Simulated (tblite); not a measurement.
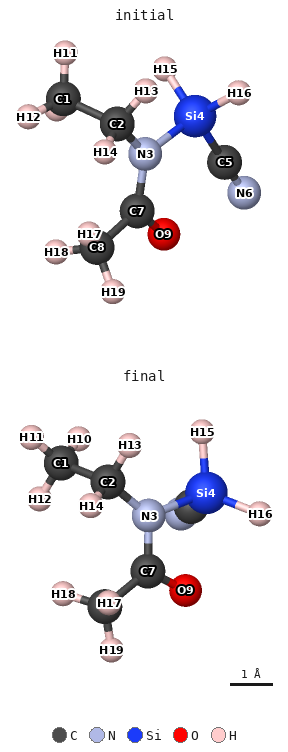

The structure of C5H10N2OSi before (top) and after (bottom) a relaxation, at one scale.

The picture is a ball-and-stick view, seen from a free direction.

The calculation used GFN2-xTB geometry optimisation, gas phase in tblite 0.8.0. 

> Describe what moved and what it gained.

Over 242 geometry steps the energy falls by 22.5 kcal/mol. N6 moves most after the best rigid fit: 1.90 Å. By element the largest moves are N 1.90 Å, H 1.60 Å, C 0.95 Å, O 0.83 Å, Si 0.52 Å. Among the contacts that change: Si4–O9 2.936 → 2.393 Å, N3–C7 1.410 → 1.336 Å, Si4–C5 1.806 → 1.864 Å, C7–O9 1.270 → 1.231 Å. Among the angles between lasting bonds that change: Si4–N3–C7 117.7° → 105.2°, C2–N3–Si4 117.4° → 128.3°, C8–C7–O9 115.7° → 123.1°. Among other motions, groups turn about N3–Si4 by about 65°, C1–C2 by about 60°, C7–C8 by about 40°.

Cost: the GFN2-xTB geometry optimisation behind this (19 atoms in its input) took 3.4 s on one thread of Arm Neoverse N1, with a peak memory of 0.18 GiB. The host was shared, so the time is rough.
